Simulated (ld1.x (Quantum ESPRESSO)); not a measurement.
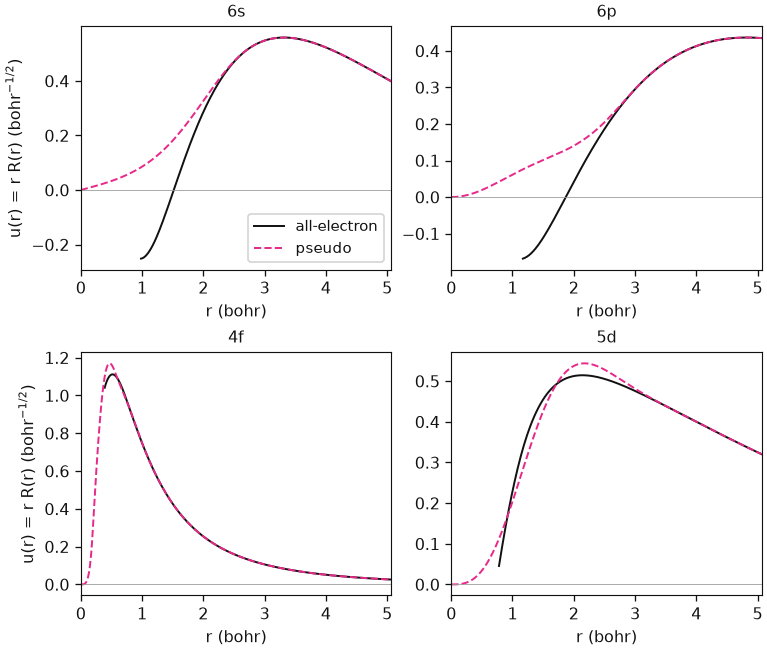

Pseudo-waves (dashed) against the all-electron radial functions (solid). The innermost oscillations of some all-electron curves aren't drawn. Reference configuration 4f12 5d0 6s2 6p0.

- Matching radii: 6s at 3.05 bohr; 6p at 3.25 bohr; 4f at 0.70 bohr; 5d at 3.90 bohr. The curves merge smoothly, so the plot gives these only roughly.
- Nodes of the pseudo-waves: 6s has no node; 6p has no node; 4f has no node; 5d has no node. The potential isn't sound: its ghost test gives ghost state below the valence levels: s at -8.2 eV.

## Pseudopotential generation for Er (part 1 of 2)

System: erbium (Er, Z = 68), core [Xe], reference valence 4f12 5d0 6s2 6p0, valence charge 14.
Method: TM potential, BLYP, scalar-relativistic, made with ld1.x (Quantum ESPRESSO) 7.5.

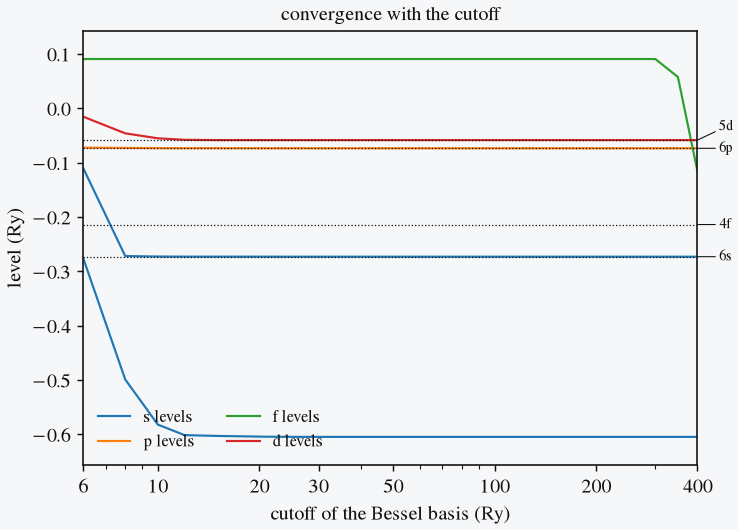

The pseudo-atom Hamiltonian at the reference potential is diagonalised in spherical Bessel functions (20 bohr box) up to the cutoff. Curves: the lowest levels of each channel that holds a bound state. Dotted lines: the all-electron valence levels.

- Ghost states: ghost state below the valence levels: s at -8.2 eV. A ghost is a state of the pseudo-atom that lies below a valence level of its channel, or is bound in a channel without one, and matches no all-electron valence level; bound levels above the valence ones can be real empty states. Not every valence level is met: 4f ends 0.098 Ry too high at the highest cutoff, where a miss can come from the basis as well as from the potential. In Ry: s -0.60.
- Onset of the ghost: the lowest s curve lies clearly below the lowest valence level of its channel from about 8 Ry on and ends at -0.60 Ry.
- All-electron valence levels: 6s: -0.27 Ry; 6p: -0.07 Ry; 4f: -0.21 Ry; 5d: -0.06 Ry.

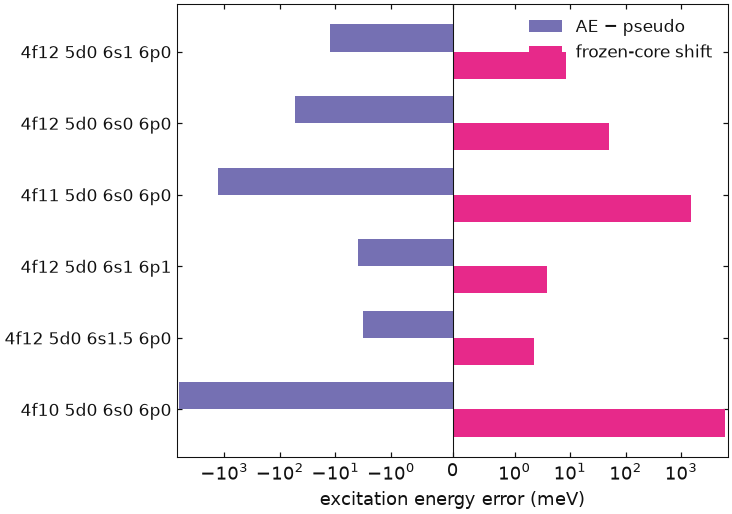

Errors, all-electron minus pseudo, of the energies of valence configurations relative to the unpolarised reference 4f12 5d0 6s2 6p0. The frozen-core shift is the all-electron excitation energy with the core held at its reference shape less the relaxed one. Not all tests gave a result: 1 of 7 tests not solved.

- Worst configuration: 4f10 5d0 6s0 6p0 (charge +4): the error is -6477 meV on an all-electron energy of +89.98 eV relative to the reference, or 7.2 %.
- Frozen-core shift where the error is largest: +6192 meV, beside an error of -6477 meV. Freezing the core raises the excitation energy, so by itself it would give an error of -6192 meV; the rest, -285 meV, comes from the pseudisation.
- Configurations within 10 meV and within 50 meV: 2 and 3 of 6.

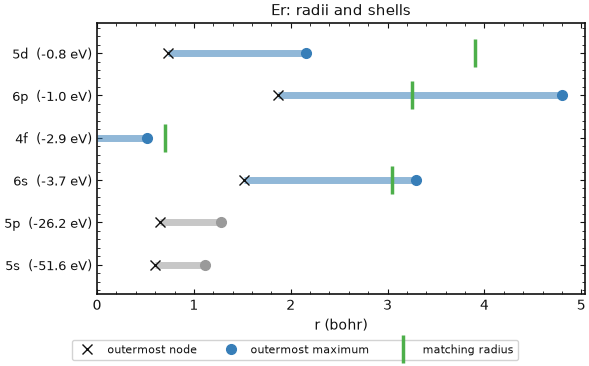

Outer shells of the all-electron reference atom: each bar runs from the outermost node (or the nucleus) to the outermost maximum of u(r); the tick is the radius chosen for the pseudo-wave. Shells without a tick have no pseudo-wave of their own. Levels, nodes and maxima are from ld1.x, scalar-relativistic.

- Radii against the shells: 6s: 3.05 bohr, between node and maximum; 4f: 0.70 bohr, outside the maximum; 6p: 3.25 bohr, between node and maximum; 5d: 3.90 bohr, outside the maximum.

These pictures come from the run below.

Input file:
```
 &input
   title='Er', zed=68., rel=1, dft='BLYP', iswitch=3,
   config='[Xe] 4f12 5d0 6s2 6p0',
   nld=4, rlderiv=4.25, eminld=-2.0, emaxld=5.0, deld=0.02
 /
 &inputp
   pseudotype=2, tm=.true., lloc=2,
   nlcc=.true., rcore=0.40,
   file_pseudopw='Er.UPF', file_wfcaegen='ae.wfc', file_wfcncgen='nc.wfc', file_beta='beta', file_chi='chi'
 /
4
6S  1  0   2.00   0.00  3.05  3.05  0.0
6P  2  1   0.00   0.00  3.25  3.25  0.0
4F  4  3  12.00   0.00  0.70  0.70  0.0
5D  3  2   0.00   0.00  3.90  3.90  0.0
 &test
   configts(1)='4f12 5d0 6s2 6p0'
 /
```

Input of the test run:
```
 &input
   title='Er', zed=68., rel=1, dft='BLYP', iswitch=2,
   config='[Xe] 4f12 5d0 6s2 6p0'
 /
 &test
   file_pseudo='Er.UPF', nconf=8,
   configts(1)='4f12 5d0 6s2 6p0',
   configts(2)='4f12 5d0 6s1 6p0',
   configts(3)='4f12 5d0 6s0 6p0',
   configts(4)='4f11 5d0 6s0 6p0',
   configts(5)='4f12 5d0 6s1 6p1',
   configts(6)='4f11 5d1 6s2 6p0',
   configts(7)='4f12 5d0 6s1.5 6p0',
   configts(8)='4f10 5d0 6s0 6p0'
 /
```

Run as:
```bash
ld1.x < Er.in > Er.out
```

Log:
```
     Program LD1 v.7.5
     --------------------------- All-electron run ----------------------------

     Er
     scalar relativistic calculation

     atomic number is 68.00
     dft =BLYP   lsd =0 sic =0 latt =0  beta=0.20 tr2=1.0E-14
     Exchange-correlation= BLYP
                           (   1   3   1   3   0   0   0)
     mesh =1267 r(mesh) = 100.03222 a.u. xmin = -7.00 dx = 0.01250
     1 Ry =  13.60569312 eV, c = 137.03599908

     n l     nl                  e(Ry)          e(Ha)          e(eV)
     1 0     1S 1( 2.00)     -4217.6019     -2108.8010    -57383.3974
     2 0     2S 1( 2.00)      -708.5303      -354.2652     -9640.0461
     2 1     2P 1( 6.00)      -626.6425      -313.3212     -8525.9052
     3 0     3S 1( 2.00)      -158.7268       -79.3634     -2159.5882
     3 1     3P 1( 6.00)      -133.8242       -66.9121     -1820.7705
     4 0     4S 1( 2.00)       -31.2831       -15.6416      -425.6286
     4 1     4P 1( 6.00)       -23.0944       -11.5472      -314.2148
     3 2     3D 1(10.00)      -102.6655       -51.3327     -1396.8349
     5 0     5S 1( 2.00)        -3.7952        -1.8976       -51.6365
     5 1     5P 1( 6.00)        -1.9224        -0.9612       -26.1553
     4 2     4D 1(10.00)       -12.1324        -6.0662      -165.0695
     4 3     4F 1(12.00)        -0.2141        -0.1070        -2.9123
     5 2     5D 1( 0.00)        -0.0587        -0.0294        -0.7987
     6 0     6S 1( 2.00)        -0.2732        -0.1366        -3.7173
     6 1     6P 1( 0.00)        -0.0738        -0.0369        -1.0042

     final scf error:  8.6E-15 reached in  33 iterations

     Etot =  -26174.478400 Ry,  -13087.239200 Ha, -356121.920768 eV

     Ekin =   28382.556985 Ry,   14191.278492 Ha,  386164.360383 eV
     Encl =  -64240.233537 Ry,  -32120.116769 Ha, -874032.903658 eV
     Eh   =   10240.160781 Ry,    5120.080391 Ha,  139324.485119 eV
     Exc  =    -556.962629 Ry,    -278.481315 Ha,   -7577.862613 eV

     normalization and overlap integrals

     s(1S/1S) =  1.000000  <r> =   0.0204  <r2> =    0.0006  r(max) =   0.0128
     s(2S/2S) =  1.000000  <r> =   0.0865  <r2> =    0.0088  r(max) =   0.0728
     s(2P/2P) =  1.000000  <r> =   0.0767  <r2> =    0.0072  r(max) =   0.0596
     s(3S/3S) =  1.000000  <r> =   0.2253  <r2> =    0.0580  r(max) =   0.2081
     s(3P/3P) =  1.000000  <r> =   0.2245  <r2> =    0.0584  r(max) =   0.2030
     s(4S/4S) =  1.000000  <r> =   0.5081  <r2> =    0.2915  r(max) =   0.4750
     s(4P/4P) =  1.000000  <r> =   0.5390  <r2> =    0.3307  r(max) =   0.4931
     s(3D/3D) =  1.000000  <r> =   0.2038  <r2> =    0.0487  r(max) =   0.1662
     s(5S/5S) =  1.000000  <r> =   1.2530  <r2> =    1.7708  r(max) =   1.1113
     s(5P/5P) =  1.000000  <r> =   1.4996  <r2> =    2.5709  r(max) =   1.2751
     s(4D/4D) =  1.000000  <r> =   0.5838  <r2> =    0.3958  r(max) =   0.5120
     s(4F/4F) =  1.000001  <r> =   0.8341  <r2> =    0.9831  r(max) =   0.5120
     s(5D/5D) =  1.000000  <r> =   3.7229  <r2> =   18.5530  r(max) =   2.1554
     s(6S/6S) =  1.000000  <r> =   3.9979  <r2> =   18.3146  r(max) =   3.2969
     s(6P/6P) =  1.000000  <r> =   6.0916  <r2> =   43.4897  r(max) =   4.7970

     ------------------------ End of All-electron run ------------------------

     --------------------- Generating NC pseudopotential ---------------------

      Generating local pot.: lloc=2, matching radius rcloc =   3.9000

      Computing core charge for nlcc:

       r > 0.40 : true rho core
       r < 0.40 : rho core = a sin(br)/r    a= 105.20  b=   4.22

      Integrated core pseudo-charge :  30.00

      Wfc   6S  rcut= 3.021  Using Troullier-Martins method

      Wfc   6P  rcut= 3.256  Using Troullier-Martins method

      Wfc   4F  rcut= 0.709  Using Troullier-Martins method

     ------------------- End of pseudopotential generation -------------------

     --------------------------- All-electron run ----------------------------

     Er
     scalar relativistic calculation

     atomic number is 68.00
     dft =BLYP   lsd =0 sic =0 latt =0  beta=0.20 tr2=1.0E-14
     Exchange-correlation= BLYP
                           (   1   3   1   3   0   0   0)
     mesh =1267 r(mesh) = 100.03222 a.u. xmin = -7.00 dx = 0.01250
     1 Ry =  13.60569312 eV, c = 137.03599908

     n l     nl                  e(Ry)          e(Ha)          e(eV)
     1 0     1S 1( 2.00)     -4217.6019     -2108.8010    -57383.3974
     2 0     2S 1( 2.00)      -708.5303      -354.2652     -9640.0461
     2 1     2P 1( 6.00)      -626.6425      -313.3212     -8525.9052
     3 0     3S 1( 2.00)      -158.7268       -79.3634     -2159.5882
     3 1     3P 1( 6.00)      -133.8242       -66.9121     -1820.7705
     4 0     4S 1( 2.00)       -31.2831       -15.6416      -425.6286
     4 1     4P 1( 6.00)       -23.0944       -11.5472      -314.2148
     3 2     3D 1(10.00)      -102.6655       -51.3327     -1396.8349
     5 0     5S 1( 2.00)        -3.7952        -1.8976       -51.6365
     5 1     5P 1( 6.00)        -1.9224        -0.9612       -26.1553
     4 2     4D 1(10.00)       -12.1324        -6.0662      -165.0695
     4 3     4F 1(12.00)        -0.2141        -0.1070        -2.9123
     5 2     5D 1( 0.00)        -0.0587        -0.0294        -0.7987
     6 0     6S 1( 2.00)        -0.2732        -0.1366        -3.7173
     6 1     6P 1( 0.00)        -0.0738        -0.0369        -1.0042

     final scf error:  8.6E-15 reached in  33 iterations

     Etot =  -26174.478400 Ry,  -13087.239200 Ha, -356121.920768 eV

     Ekin =   28382.556985 Ry,   14191.278492 Ha,  386164.360383 eV
     Encl =  -64240.233537 Ry,  -32120.116769 Ha, -874032.903658 eV
     Eh   =   10240.160781 Ry,    5120.080391 Ha,  139324.485119 eV
     Exc  =    -556.962629 Ry,    -278.481315 Ha,   -7577.862613 eV

     normalization and overlap integrals

     s(1S/1S) =  1.000000  <r> =   0.0204  <r2> =    0.0006  r(max) =   0.0128
     s(2S/2S) =  1.000000  <r> =   0.0865  <r2> =    0.0088  r(max) =   0.0728
     s(2P/2P) =  1.000000  <r> =   0.0767  <r2> =    0.0072  r(max) =   0.0596
     s(3S/3S) =  1.000000  <r> =   0.2253  <r2> =    0.0580  r(max) =   0.2081
     s(3P/3P) =  1.000000  <r> =   0.2245  <r2> =    0.0584  r(max) =   0.2030
     s(4S/4S) =  1.000000  <r> =   0.5081  <r2> =    0.2915  r(max) =   0.4750
     s(4P/4P) =  1.000000  <r> =   0.5390  <r2> =    0.3307  r(max) =   0.4931
     s(3D/3D) =  1.000000  <r> =   0.2038  <r2> =    0.0487  r(max) =   0.1662
     s(5S/5S) =  1.000000  <r> =   1.2530  <r2> =    1.7708  r(max) =   1.1113
     s(5P/5P) =  1.000000  <r> =   1.4996  <r2> =    2.5709  r(max) =   1.2751
     s(4D/4D) =  1.000000  <r> =   0.5838  <r2> =    0.3958  r(max) =   0.5120
     s(4F/4F) =  1.000001  <r> =   0.8341  <r2> =    0.9831  r(max) =   0.5120
     s(5D/5D) =  1.000000  <r> =   3.7229  <r2> =   18.5530  r(max) =   2.1554
     s(6S/6S) =  1.000000  <r> =   3.9979  <r2> =   18.3146  r(max) =   3.2969
     s(6P/6P) =  1.000000  <r> =   6.0916  <r2> =   43.4897  r(max) =   4.7970

     ------------------------ End of All-electron run ------------------------

     Computing logarithmic derivative in   4.25997

       Warning: n=4, l=3 expected 0 nodes, found 1
       Setting wfc to zero for this iteration
       (This warning will only be printed once per wavefunction)

     Computing logarithmic derivative in   4.25997
     Computing the partial wave expansion
     R is outside the sphere for l=    0 j= 0.00
     R is outside the sphere for l=    1 j= 0.00
       no projector for channel:   2
     R is outside the sphere for l=    3 j= 0.00

     ---------------------- Testing the pseudopotential ----------------------

     Er
     scalar relativistic calculation

     atomic number is 68.00   valence charge is 14.00
     dft =BLYP   lsd =0 sic =0 latt =0  beta=0.20 tr2=1.0E-14
     mesh =1267 r(mesh) = 100.03222 xmin = -7.00 dx = 0.01250

     n l     nl             e AE (Ry)        e PS (Ry)    De AE-PS (Ry)
     4 3     4F   1(12.00)       -0.21405       -0.21337       -0.00068
     3 2     5D   1( 0.00)       -0.05870       -0.05870        0.00000
     1 0     6S   1( 2.00)       -0.27321       -0.27321        0.00000
     2 1     6P   1( 0.00)       -0.07381       -0.07381       -0.00000

     eps = 1.8E-15  iter = 10

     Etot =  -26174.478400 Ry,  -13087.239200 Ha, -356121.920768 eV
     Etotps =  -268.981329 Ry,    -134.490664 Ha,   -3659.677413 eV

     Ekin =     523.976448 Ry,     261.988224 Ha,    7129.062759 eV
     Encl =    -369.862364 Ry,    -184.931182 Ha,   -5032.233818 eV
     Ehrt =     178.958792 Ry,      89.479396 Ha,    2434.858402 eV
     Ecxc =    -133.836423 Ry,     -66.918211 Ha,   -1820.937298 eV
     (Ecc =     -89.352297 Ry,     -44.676149 Ha,   -1215.699938 eV)
     Epseu=    -468.217782 Ry,    -234.108891 Ha,   -6370.427459 eV

     ---------------------- End of pseudopotential test ----------------------
```

Output of the test run (extracts):
```
     ---------------------- Testing the pseudopotential ----------------------

     Er
     scalar relativistic calculation

     atomic number is 68.00   valence charge is 14.00
     dft =BLYP   lsd =0 sic =0 latt =0  beta=0.20 tr2=1.0E-14
     mesh =1267 r(mesh) = 100.03222 xmin = -7.00 dx = 0.01250

     n l     nl             e AE (Ry)        e PS (Ry)    De AE-PS (Ry)
     4 3     4F   1(12.00)       -0.21405       -0.21337       -0.00068
     3 2     5D   1( 0.00)       -0.05870       -0.05870        0.00000
     1 0     6S   1( 2.00)       -0.27321       -0.27321        0.00000
     2 1     6P   1( 0.00)       -0.07381       -0.07381       -0.00000

     eps = 7.2E-15  iter = 10

     Etot =  -26174.478400 Ry,  -13087.239200 Ha, -356121.920768 eV
     Etotps =  -268.981330 Ry,    -134.490665 Ha,   -3659.677427 eV

     Ekin =     523.976447 Ry,     261.988223 Ha,    7129.062736 eV
     Encl =    -369.862364 Ry,    -184.931182 Ha,   -5032.233822 eV
     Ehrt =     178.958792 Ry,      89.479396 Ha,    2434.858406 eV
     Ecxc =    -133.836423 Ry,     -66.918211 Ha,   -1820.937298 eV
     (Ecc =     -89.352297 Ry,     -44.676149 Ha,   -1215.699938 eV)
     Epseu=    -468.217781 Ry,    -234.108891 Ha,   -6370.427448 eV

     ---------------------- End of pseudopotential test ----------------------

     ---------------------- Testing the pseudopotential ----------------------

     Er
     scalar relativistic calculation

     atomic number is 68.00   valence charge is 14.00
     dft =BLYP   lsd =0 sic =0 latt =0  beta=0.20 tr2=1.0E-14
     mesh =1267 r(mesh) = 100.03222 xmin = -7.00 dx = 0.01250

     n l     nl             e AE (Ry)        e PS (Ry)    De AE-PS (Ry)
     4 3     4F   1(12.00)       -0.70191       -0.70257        0.00065
     3 2     5D   1( 0.00)       -0.48872       -0.49083        0.00211
     1 0     6S   1( 1.00)       -0.67013       -0.67172        0.00159
     2 1     6P   1( 0.00)       -0.40293       -0.40582        0.00290

     eps = 7.1E-15  iter =  9

     Etot =  -26174.011894 Ry,  -13087.005947 Ha, -356115.573633 eV
     Etotps =  -268.513898 Ry,    -134.256949 Ha,   -3653.317700 eV
     dEtot_ae =       0.466506 Ry
     dEtot_ps =       0.467431 Ry,   Delta E=      -0.000925 Ry

     Ekin =     524.567954 Ry,     262.283977 Ha,    7137.110601 eV
     Encl =    -362.940435 Ry,    -181.470217 Ha,   -4938.056174 eV
     Ehrt =     172.432010 Ry,      86.216005 Ha,    2346.057007 eV
     Ecxc =    -133.557075 Ry,     -66.778537 Ha,   -1817.136572 eV
     (Ecc =     -89.352297 Ry,     -44.676149 Ha,   -1215.699938 eV)
     Epseu=    -469.016353 Ry,    -234.508176 Ha,   -6381.292563 eV

     ---------------------- End of pseudopotential test ----------------------

     ---------------------- Testing the pseudopotential ----------------------

     Er
     scalar relativistic calculation

     atomic number is 68.00   valence charge is 14.00
     dft =BLYP   lsd =0 sic =0 latt =0  beta=0.20 tr2=1.0E-14
     mesh =1267 r(mesh) = 100.03222 xmin = -7.00 dx = 0.01250

     n l     nl             e AE (Ry)        e PS (Ry)    De AE-PS (Ry)
     4 3     4F   1(12.00)       -1.27313       -1.27180       -0.00133
     3 2     5D   1( 0.00)       -0.99695       -1.00056        0.00361
     1 0     6S   1( 0.00)       -1.11485       -1.11485        0.00000
     2 1     6P   1( 0.00)       -0.77678       -0.80793        0.03115  !

     eps = 2.9E-15  iter =  9

     Etot =  -26173.122509 Ry,  -13086.561255 Ha, -356103.472932 eV
     Etotps =  -267.621539 Ry,    -133.810770 Ha,   -3641.176538 eV
     dEtot_ae =       1.355891 Ry
     dEtot_ps =       1.359790 Ry,   Delta E=      -0.003899 Ry

     Ekin =     525.204928 Ry,     262.602464 Ha,    7145.777075 eV
     Encl =    -354.842444 Ry,    -177.421222 Ha,   -4827.877404 eV
     Ehrt =     165.340832 Ry,      82.670416 Ha,    2249.576623 eV
     Ecxc =    -133.256560 Ry,     -66.628280 Ha,   -1813.047866 eV
     (Ecc =     -89.352297 Ry,     -44.676149 Ha,   -1215.699938 eV)
     Epseu=    -470.068295 Ry,    -235.034147 Ha,   -6395.604966 eV

     ---------------------- End of pseudopotential test ----------------------
```

(Continued in part 2.) Outcome of the run: generated, with a ghost state; 4f isn't converged at 400 Ry in the Bessel test; ld1.x warns of wrong node counts.

Time and hardware: the run behind this took 4.2 s of wall time on one thread (processor not recorded).
